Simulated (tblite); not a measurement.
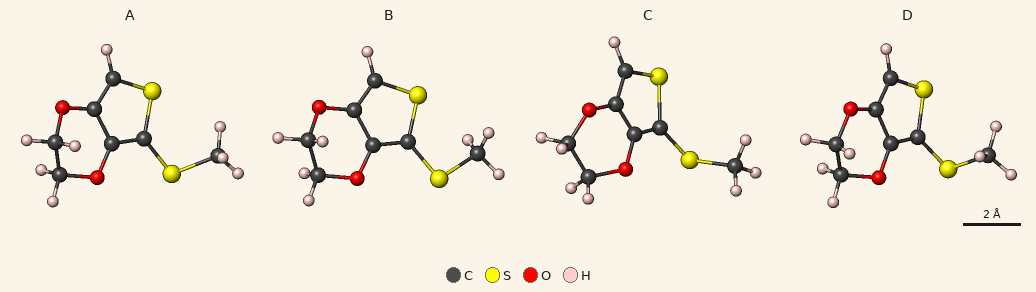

4 geometries from one relaxation of C7H8O2S2, in shuffled order. Style: ball-and-stick. Shown at a tilt.

All numbers below come from GFN2-xTB geometry optimisation, gas phase in tblite 0.8.0. 

**Put them in the order of the run, from the start to the converged end.**

C, D, A, B. They are steps 0, 52, 137, 185, at +1.307 eV, +0.245 eV, +0.026 eV relative to the last. The atom that moves furthest after the best rigid fit is an H atom (2.12 Å). Largest moves by element: H 2.12 Å, S 1.50 Å, C 0.90 Å, O 0.70 Å. Among the contacts that change: C–S 1.857 → 1.738 Å, C–C 1.348 → 1.425 Å, C–S 1.801 → 1.749 Å, C–O 1.416 → 1.365 Å. Bond angles that change, for instance: C–S–C 112.3° → 100.1°, C–O–C 121.5° → 112.0°, C–O–C 120.4° → 111.4°. Groups turn about C–S by about 90°, C–O by about 75°, C–C by about 60°. The energy falls by 1.307 eV in 185 geometry steps.
